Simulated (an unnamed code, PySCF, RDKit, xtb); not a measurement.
# Solving AuCOF, step by step

Given the formula AuCOF and nothing else, which arrangement of the atoms is the most stable in the gas at 298.15 K, and what are its properties?

Plan: many cheap relaxations first (GFN2-xTB), then density-functional screening, relaxation at PBE0-D3(BJ)/def2-SVP, vibrations and a final energy. The numbers are computed, not measured.

6 further runs of the same task are left out: 6 set aside as unsound or not needed.

### 1 Possible bonding patterns

A program enumerates the bonding patterns with one Lewis structure each (two rings at most, one unusual centre or charged pair), with their diastereomers. O–O, O–halogen and N–halogen bonds and N–N–N chains are not drawn. That gives 5 candidates.

```
label           SMILES     spin
 c137  F[C+]1[O][Au-]1  singlet
 c228   O=[C+][Au-][F]  singlet
 c238      F[C][O][Au]  singlet
 c553     O=[C](F)[Au]  singlet
 c942      F[C][O][Au]  triplet
```

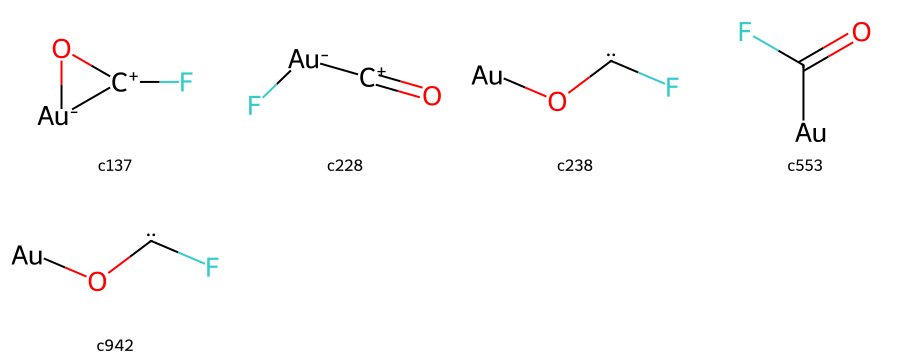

Structural formulas of the candidates.

Candidates are built by distance geometry, with a force field where one applies, in up to four conformers (letters a to d). 10 starts with atoms placed at random are added, to find patterns that the rules miss.

### 2 Cheap relaxation of all starts

All 15 starts are relaxed the same way. One of them, c137a (enumerated, embedded by distance geometry and UFF), in full:

start.xyz

```xyz
4
c137a
C      0.316538     2.653575    -3.586452
Au    -0.248322     4.422520    -1.106551
F      0.863446     2.498175    -4.833660
O      0.032687     3.460034    -2.504922
```

On the command line:

```sh
$ xtb start.xyz --gfn 2 --opt
```

The log of the run, shortened:

```text
* xtb version 6.7.1
[...]
          :  # basis functions                  22          :
[...]
          :  # electrons                        28          :
[...]
          :  Hamiltonian                  GFN2-xTB          :
[...]
          :  net charge                          0          :
          :  unpaired electrons                  0          :
[...]
   *** convergence criteria satisfied after 12 iterations ***
[...]
   *** GEOMETRY OPTIMIZATION CONVERGED AFTER 16 ITERATIONS ***
[...]
   *** convergence criteria satisfied after 3 iterations ***
[...]
         ::                     SUMMARY                     ::
         :::::::::::::::::::::::::::::::::::::::::::::::::::::
         :: total energy             -14.718439502289 Eh    ::
         :: gradient norm              0.000614331069 Eh/a0 ::
         :: HOMO-LUMO gap              2.346084220524 eV    ::
         ::.................................................::
         :: SCC energy               -14.763796421610 Eh    ::
         :: -> isotropic ES            0.032278052554 Eh    ::
         :: -> anisotropic ES         -0.000031624819 Eh    ::
         :: -> anisotropic XC         -0.002847074289 Eh    ::
         :: -> dispersion             -0.002039336165 Eh    ::
         :: repulsion energy           0.045356919321 Eh    ::
         :: add. restraining           0.000000000000 Eh    ::
         :: total charge               0.000000000000 e     ::
         :::::::::::::::::::::::::::::::::::::::::::::::::::::
[...]
        14        2.0000           -0.3846464             -10.4668 (HOMO)
        15                         -0.2984294              -8.1207 (LUMO)
[...]
     #   Z          covCN         q      C6AA      α(0)
     1   6 C        1.671     0.157    27.703     8.535
     2  79 Au       0.763     0.300   271.927    31.660
     3   9 F        0.789    -0.205    11.292     3.969
     4   8 O        1.584    -0.252    18.234     5.762
[...]
     #   Z sym  total        # sym  WBO       # sym  WBO       # sym  WBO
 ---------------------------------------------------------------------------
     1   6 C    3.034 --     4 O    1.756     3 F    0.994     2 Au   0.285
     2  79 Au   0.973 --     4 O    0.593     1 C    0.285
     3   9 F    1.198 --     1 C    0.994     4 O    0.109
     4   8 O    2.458 --     1 C    1.756     2 Au   0.593     3 F    0.109
 ---------------------------------------------------------------------------
[...]
molecular dipole:
                 x           y           z       tot (Debye)
 q only:        0.118       0.881       0.643
   full:        0.408       1.578       0.800       4.614
molecular quadrupole (traceless):
[...]
          | TOTAL ENERGY              -14.718439502289 Eh   |
          | GRADIENT NORM               0.000614331069 Eh/α |
          | HOMO-LUMO GAP               2.346084220524 eV   |
           -------------------------------------------------
[...]
```

### 3 The minima found

15 of the 15 relaxations converged; 6 ended on a minimum already found. 9 distinct structures remain:

```csv
label,start,SMILES after,spin,energy (kcal/mol),note
c003,random and drawn,[O][C][Au][F] ‡,singlet,0.0,
c818,random,[O][C][Au][F] ‡,singlet,1.5,
c553a,drawn and random,O=[C](F)[Au],singlet,4.6,
c406,random,[F][Au]1[C][O]1 ‡,singlet,21.0,
c399,random,[C][O][Au][F] ‡,singlet,24.4,
c238a,drawn,[F][C][O][Au] ‡,singlet,34.6,
c563,random,F[C][O][Au],singlet,54.6,
c942a,drawn,[Au].[O][C][F] ‡,triplet,80.5,loosely bound
c968,random,[O][Au][C][F] ‡,singlet,136.4,
```

‡ marks the bonded skeleton alone, with all bonds drawn single: no Lewis structure was assigned that passes a check against the bond lengths.

GFN2-xTB has no spin polarisation, so it can't rank spin states and is rough for open shells.

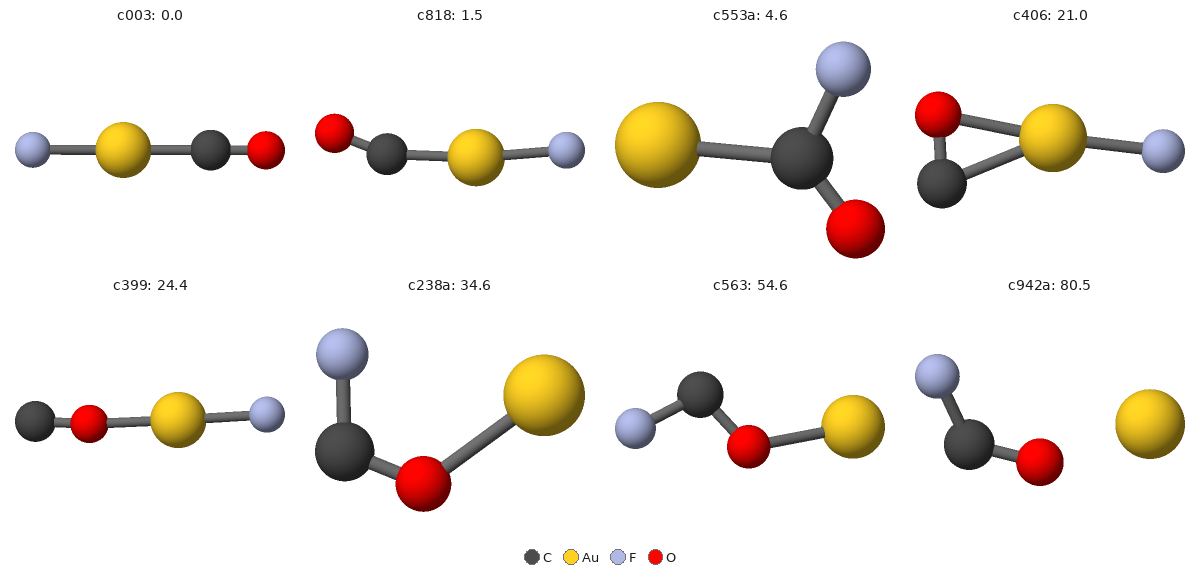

The 8 lowest minima that did not fall apart, with their GFN2-xTB energies in kcal/mol.

### 4 Second filter: single points

A choice of the minima (the low ones first, few conformers of a pattern, up to a cap) and the lowest that fell apart get a single point at r2SCAN-D4/def2-SVP on the tight-binding geometry. The lowest singlets are also tried as triplets at the same geometry (label ending in t). The first, c003:

input.yaml

```yaml
crystal:
  periodic: [false, false, false]
  atoms:
    - {symbol: C, position_ang: [-1.175492, 0.664567, 0.629771]}
    - {symbol: Au, position_ang: [0.456164, 0.159545, 0.084519]}
    - {symbol: F, position_ang: [2.143717, -0.363235, -0.480139]}
    - {symbol: O, position_ang: [-2.204309, 0.984333, 0.974940]}
basis:
  gaussian:
    orbitals: def2-SVP
hamiltonian:
  xc: r2scan
  dispersion: d4
scf:
  lower_state_search: off
```

On the command line:

```sh
$ dft run input.yaml --threads 1 --pin off --max-ram 2610MiB --events-out events.jsonl --progress --plain --runs-dir runs
```

The log of the run, shortened:

```text
Warning: RAYON_NUM_THREADS=1 ignored (pool sized by the plan → 1); use --threads N
Functional definition: r2SCAN
  name "r2SCAN"
[...]
769 factors; their error is unknown
[...]
mean field -9489.36669356 eV, -348.7277938646 hartree, gradient 5.5e-6 eV, S^2 0.000000; 0 other end points of the search recorded, 0 dependent functions left out
reference -9489.36670556 eV, -348.7277943055 hartree; 21, 21 occupied and 53, 53 virtual orbitals, 769 factors
Total energy: -9489.38304789 eV, -348.7283948751 hartree
Checks for a lower state left out: stability, starts, cluster_reference, orbital_swaps, neighbouring_geometries, increment
```

Run time: 4.2 s. Hardware: 1 thread of AMD EPYC (Zen 3), shared host.

Relative energies in kcal/mol, each column from its lowest structure that stays in one piece:

```csv
label,SMILES,spin,GFN2-xTB,r2SCAN-D4/def2-SVP
c003,[O][C][Au][F] ‡,singlet,0.0,0.0
c818,[O][C][Au][F] ‡,singlet,1.5,2.6
c553a,O=[C](F)[Au],singlet,4.6,18.6
c399,[C][O][Au][F] ‡,singlet,24.4,55.4
c406,[F][Au]1[C][O]1 ‡,singlet,21.0,57.3
c553at,O=[C](F)[Au],triplet,–,82.2
```

‡ marks the bonded skeleton alone, with all bonds drawn single: no Lewis structure was assigned that passes a check against the bond lengths.

1 screening run gave no result.

### 5 Third filter: density-functional geometries

3 candidates are relaxed at PBE0-D3(BJ)/def2-SVP (chosen among the lowest in one piece). The first, c003:

Changes to input.yaml since step 4:

```diff
@@ -11,5 +11,7 @@
 hamiltonian:
-  xc: r2scan
-  dispersion: d4
+  xc: {name: PBE0}
+  dispersion: d3bj
 scf:
   lower_state_search: off
+relax:
+  f_tol: 0.003
```

On the command line:

```sh
$ dft run input.yaml --threads 1 --pin off --max-ram 2610MiB --events-out events.jsonl --progress --plain --runs-dir runs
```

The log of the run, shortened:

```text
Warning: RAYON_NUM_THREADS=1 ignored (pool sized by the plan → 1); use --threads N
[...]
Functional definition: PBE0
  name "PBE0"
[...]
816 factors; integrals over basis functions are off by at most 3.3e-4 eV
[...]
mean field -9484.12254470 eV, -348.5350749486 hartree, gradient 2.8e-6 eV, S^2 0.000000; 0 other end points of the search recorded, 0 dependent functions left out
[...]
reference -9484.12257250 eV, -348.5350759702 hartree; 21, 21 occupied and 53, 53 virtual orbitals, 816 factors
relax step   1: F+E_penalty+E_count = -9484.18275524 eV  Δ(F+E_penalty+E_count) = +0.000e0 eV  max|allowed force component| = 1.617e0 eV/Å  Δτ_max = 0.0000 Å  (16 SCF iters, accepted)
[...]
relax step   4: F+E_penalty+E_count = -9484.29455912 eV  Δ(F+E_penalty+E_count) = -1.464e-4 eV  max|allowed force component| = 3.318e-3 eV/Å  Δτ_max = 0.0018 Å  (23 SCF iters, accepted)
[...]
relax step   5: F+E_penalty+E_count = -9484.29455974 eV  Δ(F+E_penalty+E_count) = -6.205e-7 eV  max|allowed force component| = 1.696e-3 eV/Å  Δτ_max = 0.0003 Å  (14 SCF iters, accepted)
Total energy: -9484.29458725 eV, -348.5413973955 hartree
Atom 0 at    -1.218643     0.678468     0.644741 Å, force    -0.001479     0.000323     0.000487 eV/Å
Atom 1 at     0.473884     0.153994     0.078444 Å, force    -0.000356     0.000369     0.000241 eV/Å
Atom 2 at     2.214349    -0.385203    -0.503803 Å, force     0.000138    -0.000169    -0.000119 eV/Å
Atom 3 at    -2.249510     0.997952     0.989709 Å, force     0.001696    -0.000523    -0.000610 eV/Å
Dipole moment:    -0.731029     0.226483     0.244560 e Å
Checks for a lower state left out: stability, starts, cluster_reference, orbital_swaps, neighbouring_geometries, increment
```

Wall time 25 s (1 thread of AMD EPYC (Zen 3), shared host).

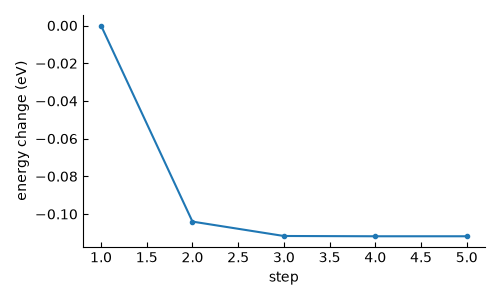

Energy along the run, all evaluated steps.

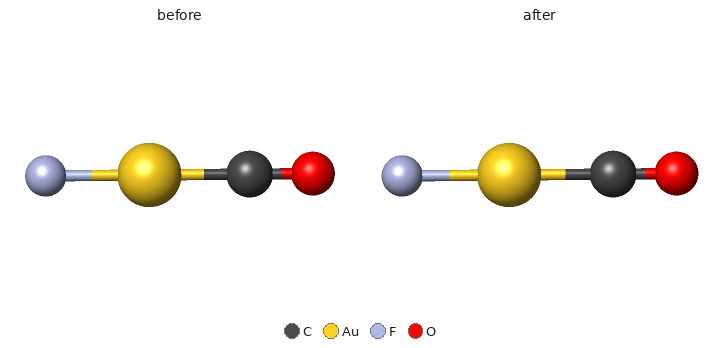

Before and after, at one scale.

After the run. Bond lengths: C1–Au2 1.860 Å, Au2–F3 1.913 Å, C1–O4 1.133 Å. Angles: C1–Au2–F3 180.0°, Au2–C1–O4 180.0°.

### 6 Ranking at PBE0-D3(BJ)/def2-SVP

```csv
label,spin,r2SCAN-D4/def2-SVP (kcal/mol),"PBE0-D3(BJ)/def2-SVP, relaxed (kcal/mol)",time,note
c003,singlet,0.0,0.0,25 s,
c818,singlet,2.6,0.0,34 s,same minimum as c003
c553a,singlet,18.6,15.5,29 s,
```

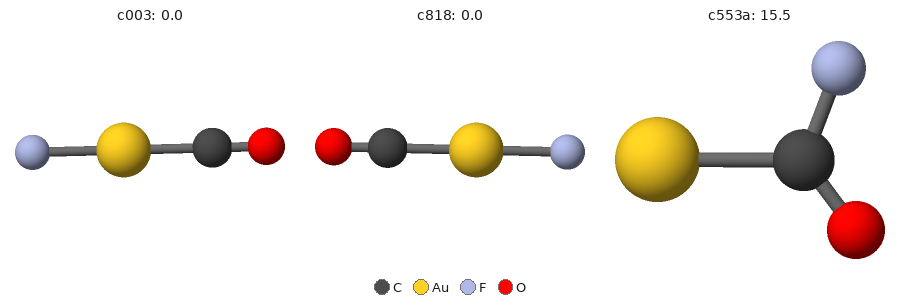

The relaxed structures, with energies at PBE0-D3(BJ)/def2-SVP in kcal/mol.

### 7 Harmonic analysis of the finalists

The lowest few in one piece go on as finalists. Harmonic vibrations at PBE0-D3(BJ)/def2-SVP test each finalist and give the zero-point energy and the thermal terms. The first, c003:

input.yaml

```yaml
crystal:
  periodic: [false, false, false]
  atoms:
    - symbol: C
      position_ang: [0.000000, 0.000000, -1.125062]
    - symbol: Au
      position_ang: [0.000000, 0.000000, 0.735157]
    - symbol: F
      position_ang: [0.000000, 0.000000, 2.647998]
    - symbol: O
      position_ang: [0.000000, 0.000000, -2.258093]
basis:
  gaussian: {orbitals: def2-SVP}
hamiltonian: {xc: pbe0, dispersion: d3bj}
scf: {lower_state_search: "off"}
phonons: {}
```

On the command line:

```sh
$ dft run input.yaml --threads 1 --pin off --max-ram 2610MiB --events-out events.jsonl --progress --plain --runs-dir runs
```

The log of the run, shortened:

```text
Warning: RAYON_NUM_THREADS=1 ignored (pool sized by the plan → 1); use --threads N
Functional definition: PBE0
  name "PBE0"
[...]
814 factors; integrals over basis functions are off by at most 4.2e-4 eV
[...]
mean field -9484.23501444 eV, -348.5392081353 hartree, gradient 1.8e-6 eV, S^2 0.000000; 0 other end points of the search recorded, 0 dependent functions left out
[...]
reference -9484.23504195 eV, -348.5392091462 hartree; 21, 21 occupied and 53, 53 virtual orbitals, 814 factors
[...]
814 factors; integrals over basis functions are off by at most 4.2e-4 eV
mean field -9484.23498921 eV, -348.5392072083 hartree, gradient 1.5e-6 eV, S^2 0.000000; 0 other end points of the search recorded, 0 dependent functions left out
[...]
reference -9484.23501672 eV, -348.5392082192 hartree; 21, 21 occupied and 53, 53 virtual orbitals, 814 factors
[...]
814 factors; integrals over basis functions are off by at most 4.2e-4 eV
[...]
814 factors; integrals over basis functions are off by at most 4.2e-4 eV
[...]
mean field -9484.23462812 eV, -348.5391939382 hartree, gradient 2.2e-6 eV, S^2 0.000000; 0 other end points of the search recorded, 0 dependent functions left out
[...]
reference -9484.23465562 eV, -348.5391949489 hartree; 21, 21 occupied and 53, 53 virtual orbitals, 814 factors
Total energy: -9484.29458727 eV, -348.5413973964 hartree
Atom 0 at     0.000000     0.000000    -1.125062 Å, force     0.000000    -0.000000    -0.001537 eV/Å
Atom 1 at     0.000000     0.000000     0.735157 Å, force    -0.000000     0.000000    -0.000519 eV/Å
Atom 2 at     0.000000     0.000000     2.647998 Å, force    -0.000000    -0.000000     0.000217 eV/Å
Atom 3 at     0.000000     0.000000    -2.258093 Å, force    -0.000000    -0.000000     0.001839 eV/Å
Dipole moment:    -0.000000     0.000000    -0.803435 e Å
Vibrations: 119.03 119.03 475.79 475.79 498.04 637.19 2265.37 cm⁻¹, zero-point energy 0.284559 eV
Checks for a lower state left out: stability, starts, cluster_reference, orbital_swaps, neighbouring_geometries, increment
```

Run time: 2 min. Hardware: 1 thread of AMD EPYC (Zen 3), shared host.

### 8 Zero-point energy and free-energy terms

At 298.15 K and 1 atm, ideal gas, rigid rotor and harmonic oscillator:

```
label           SMILES     spin  point group  lowest mode (cm⁻¹)  zero-point (kcal/mol)  G − E (kcal/mol)
 c003  [O][C][Au][F] ‡  singlet          C∞v                 119                    6.6             -10.5
c553a     O=[C](F)[Au]  singlet           Cs                 270                    7.1             -11.4
```

‡ marks the bonded skeleton alone, with all bonds drawn single: no Lewis structure was assigned that passes a check against the bond lengths.

### 9 Last filter: a higher level

Each finalist gets a single point at CCSD(T)/def2-TZVPP.

c003, CCSD(T)/def2-TZVPP:

Changes to input.yaml since step 7:

```diff
@@ -12,5 +12,6 @@
 basis:
-  gaussian: {orbitals: def2-SVP}
-hamiltonian: {xc: pbe0, dispersion: d3bj}
-scf: {lower_state_search: "off"}
-phonons: {}
+  gaussian:
+    orbitals: def2-TZVPP
+correlation:
+  method: ccsd_t
+  frozen_orbitals: {F: 1, C: 1, O: 1, Au: 0}
```

On the command line:

```sh
$ dft run input.yaml --threads 1 --pin off --max-ram 2610MiB --events-out events.jsonl --progress --plain --runs-dir runs
```

The log of the run, shortened:

```text
Warning: RAYON_NUM_THREADS=1 ignored (pool sized by the plan → 1); use --threads N
Functional definition: HF
  name "HF"
[...]
1023 factors; integrals over basis functions are off by at most 1.2e-3 eV
[...]
mean field -9444.50358051 eV, -347.0791048692 hartree, gradient 2.5e-6 eV, S^2 0.000000; 0 other end points of the search recorded, 0 dependent functions left out
3 core orbitals not correlated: weight in the atoms' cores, before any rotation towards them, 1.000 or more for the frozen orbitals, at most 0.000 for the correlated occupied ones
reference -9444.50358051 eV, -347.0791048692 hartree; 18, 18 occupied and 128, 128 virtual orbitals, 1023 factors
second order -34.46963010 eV of doubles, -0.00000000 eV of singles
cycle   1  -31.59573752 eV  change     2.9e0 eV  update   1.9e-1
[...]
cycle  13  -32.88682383 eV  change   -9.9e-6 eV  update   5.1e-6
perturbative correction -1.39637346 eV, -0.0513157781 hartree
Total energy: -9478.78677779 eV, -348.3389891315 hartree
```

Wall time 62 s (1 thread of AMD EPYC (Zen 3), shared host); peak memory 0.8 GiB.

### 10 c553a at CCSD(T)/def2-TZVPP

input.yaml

```yaml
crystal:
  periodic: [false, false, false]
  atoms:
    - {symbol: C, position_ang: [0.427012, 3.318468, -2.917622]}
    - {symbol: Au, position_ang: [-1.535920, 3.283571, -3.193630]}
    - {symbol: F, position_ang: [1.064598, 2.750383, -3.942012]}
    - {symbol: O, position_ang: [1.000995, 3.767328, -1.993524]}
basis:
  gaussian:
    orbitals: def2-TZVPP
correlation:
  method: ccsd_t
  frozen_orbitals: {F: 1, C: 1, O: 1, Au: 0}
```

On the command line:

```sh
$ dft run input.yaml --threads 1 --pin off --max-ram 2610MiB --events-out events.jsonl --progress --plain --runs-dir runs
```

The log of the run, shortened:

```text
Warning: RAYON_NUM_THREADS=1 ignored (pool sized by the plan → 1); use --threads N
Functional definition: HF
  name "HF"
[...]
1023 factors; integrals over basis functions are off by at most 1.1e-3 eV
[...]
mean field -9443.40283640 eV, -347.0386532693 hartree, gradient 2.6e-6 eV, S^2 0.000000; 0 other end points of the search recorded, 0 dependent functions left out
3 core orbitals not correlated: weight in the atoms' cores, before any rotation towards them, 1.000 or more for the frozen orbitals, at most 0.000 for the correlated occupied ones
reference -9443.40283640 eV, -347.0386532693 hartree; 18, 18 occupied and 128, 128 virtual orbitals, 1023 factors
second order -34.05147185 eV of doubles, -0.00000000 eV of singles
cycle   1  -31.55166299 eV  change     2.5e0 eV  update   1.8e-1
[...]
cycle  12  -32.76738189 eV  change    3.0e-5 eV  update   4.2e-5
perturbative correction -1.35611936 eV, -0.0498364673 hartree
Total energy: -9477.52633765 eV, -348.2926688106 hartree
```

Wall time 2 min (1 thread of AMD EPYC (Zen 3), shared host); peak memory 0.94 GiB.

### 11 Free energies and the winner

Energies in kcal/mol from c003; G adds the thermal terms to the CCSD(T)/def2-TZVPP energy. The columns left of the relaxed level are at the tight-binding geometries.

| label | SMILES | spin | GFN2-xTB | r2SCAN-D4/def2-SVP | PBE0-D3(BJ)/def2-SVP | HF/def2-TZVPP | MP2/def2-TZVPP | CCSD(T)/def2-TZVPP | G | share at equilibrium | T1 |
| --- | --- | --- | --- | --- | --- | --- | --- | --- | --- | --- | --- |
| c003 | [O][C][Au][F] ‡ | singlet | 0.0 | 0.0 | 0.0 | 0.0 | 0.0 | 0.0 | 0.0 | 100.0 % | 0.019 |
| c553a | O=[C](F)[Au] | singlet | 4.6 | 18.6 | 15.5 | 25.4 | 35.0 | 29.1 | 28.2 | < 0.1 % | 0.027 |

‡ marks the bonded skeleton alone, with all bonds drawn single: no Lewis structure was assigned that passes a check against the bond lengths.

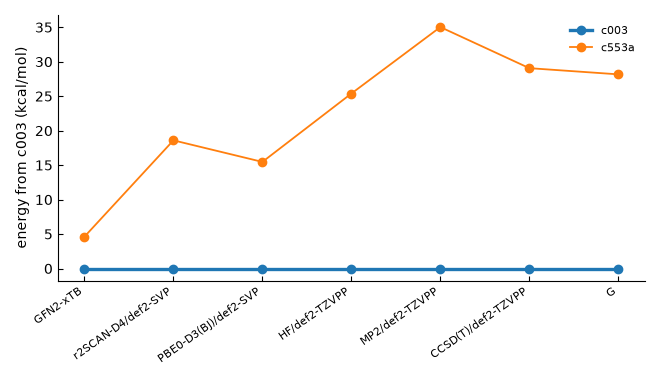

The finalists at each level, measured from c003.

Lowest found: c003, `[O][C][Au][F]` ‡, a singlet of point group C∞v. Bond lengths: C1–Au2 1.860 Å, Au2–F3 1.913 Å, C1–O4 1.133 Å. Angles: C1–Au2–F3 180.0°, Au2–C1–O4 180.0°.

```xyz
4

C     0.0000    0.0000   -1.1251
Au    0.0000    0.0000    0.7352
F     0.0000    0.0000    2.6480
O     0.0000    0.0000   -2.2581
```

‡ marks the bonded skeleton alone, with all bonds drawn single: no Lewis structure was assigned that passes a check against the bond lengths.

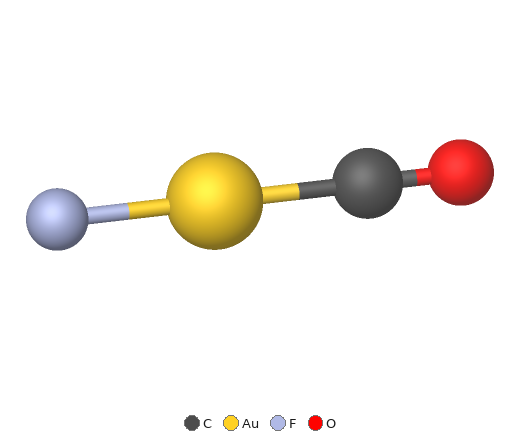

The lowest structure found, seen from a chosen angle (carbon dark grey, gold amber, fluorine light blue, oxygen red).

### 12 Density, orbitals and dipole (PBE0/def2-TZVPD)

input.yaml

```yaml
crystal:
  periodic: [false, false, false]
  atoms:
    - symbol: C
      position_ang: [0.000000, 0.000000, -1.125062]
    - symbol: Au
      position_ang: [0.000000, 0.000000, 0.735157]
    - symbol: F
      position_ang: [0.000000, 0.000000, 2.647998]
    - symbol: O
      position_ang: [0.000000, 0.000000, -2.258093]
basis:
  gaussian:
    orbitals: def2-TZVPD
hamiltonian:
  xc: {name: PBE0}
output:
  forces: true
  orbitals: {seedname: orbitals}
```

On the command line:

```sh
$ dft run input.yaml --threads 1 --pin off --max-ram 2610MiB --events-out events.jsonl --progress --plain --runs-dir runs
```

The log of the run, shortened:

```text
Warning: RAYON_NUM_THREADS=1 ignored (pool sized by the plan → 1); use --threads N
Functional definition: PBE0
  name "PBE0"
[...]
966 factors; their error is unknown
[...]
mean field -9491.75203436 eV, -348.8154535220 hartree, gradient 1.1e-5 eV, S^2 0.000000; 0 other end points of the search recorded, 0 dependent functions left out
[...]
reference -9491.75207100 eV, -348.8154548687 hartree; 21, 21 occupied and 139, 139 virtual orbitals, 966 factors
Total energy: -9491.75207100 eV, -348.8154548687 hartree
Atom 0 at     0.000000     0.000000    -1.125062 Å, force     0.000000     0.000000    -0.349765 eV/Å
Atom 1 at     0.000000     0.000000     0.735157 Å, force    -0.000000    -0.000000    -0.198494 eV/Å
Atom 2 at     0.000000     0.000000     2.647998 Å, force    -0.000000     0.000000    -0.038629 eV/Å
Atom 3 at     0.000000     0.000000    -2.258093 Å, force    -0.000000    -0.000000     0.586887 eV/Å
Dipole moment:     0.000000    -0.000000    -0.811463 e Å
```

It took 14 s on 1 thread of AMD EPYC (Zen 3), shared host.

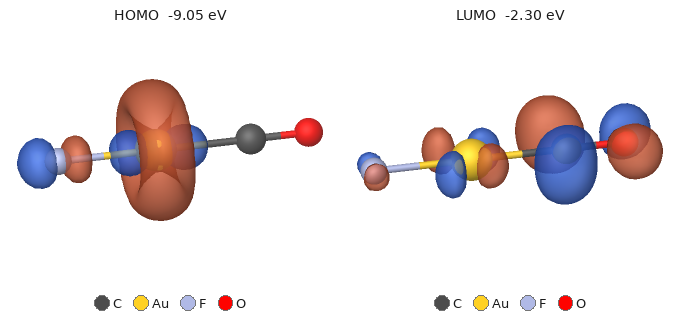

Frontier orbitals of this run, surfaces at ±0.2 Å^-3/2.

(Continued in part 2 of 2.)
